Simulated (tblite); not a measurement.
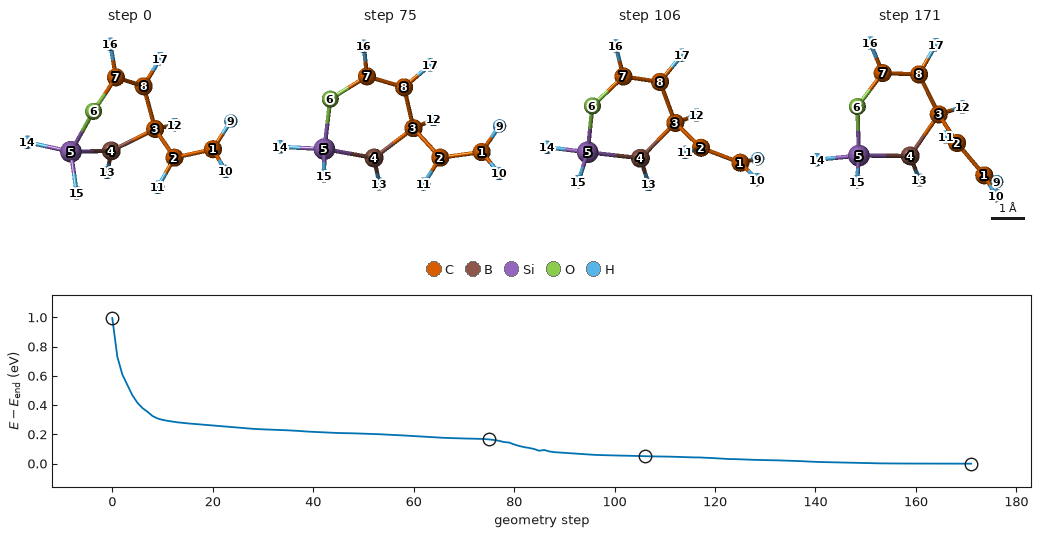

Frames of a relaxation of C5H9BOSi, marked on the history of the run. The picture is a ball-and-stick view, seen face on.

The calculation used GFN2-xTB geometry optimisation, gas phase in tblite. 

### What happens along the run?

The energy falls by 0.996 eV in 171 geometry steps. H9 moves most after the best rigid fit: 2.36 Å. Largest moves by element: H 2.36 Å, C 1.05 Å, B 0.72 Å, O 0.66 Å, Si 0.28 Å. Near-neighbour distances that change, for instance: C2–B4 2.466 → 1.978 Å, Si5–O6 1.760 → 1.657 Å, O6–C7 1.406 → 1.344 Å, C2–C3 1.465 → 1.508 Å. Among the angles between lasting bonds that change: C2–C3–B4 107.0° → 79.6°, B4–Si5–H15 106.9° → 120.4°, B4–C3–C8 106.4° → 119.9°. Among other motions, torsion angles change about C2–C3 by about 100°, O6–C7 by about 30°. From step 0 to 75: O6 moves most (1.05 Å), energy −0.830 eV. From step 75 to 106: H9 moves most (1.24 Å), energy −0.115 eV. From step 106 to 171: H9 moves most (0.89 Å), energy −0.051 eV.

| step | E − E(0), eV |
| --- | --- |
| 0 | 0.0000 |
| 1 | -0.2633 |
| 2 | -0.3863 |
| 3 | -0.4565 |
| 4 | -0.5280 |
| 5 | -0.5789 |
| 6 | -0.6153 |
| 7 | -0.6407 |
| 8 | -0.6696 |
| 9 | -0.6866 |
| 10 | -0.6963 |
| 18 | -0.7288 |
| 27 | -0.7547 |
| 35 | -0.7677 |
| 44 | -0.7846 |
| 52 | -0.7925 |
| 61 | -0.8093 |
| 69 | -0.8226 |
| 78 | -0.8481 |
| 86 | -0.9022 |
| 95 | -0.9337 |
| 103 | -0.9417 |
| 112 | -0.9489 |
| 120 | -0.9586 |
| 129 | -0.9703 |
| 137 | -0.9783 |
| 146 | -0.9882 |
| 154 | -0.9940 |
| 163 | -0.9953 |
| 171 | -0.9957 |

The GFN2-xTB geometry optimisation behind this (17 atoms in its input) took 2.2 s of wall time on one thread of Arm Neoverse N1, with a peak memory of 0.18 GiB. The host was shared, so the time is rough.
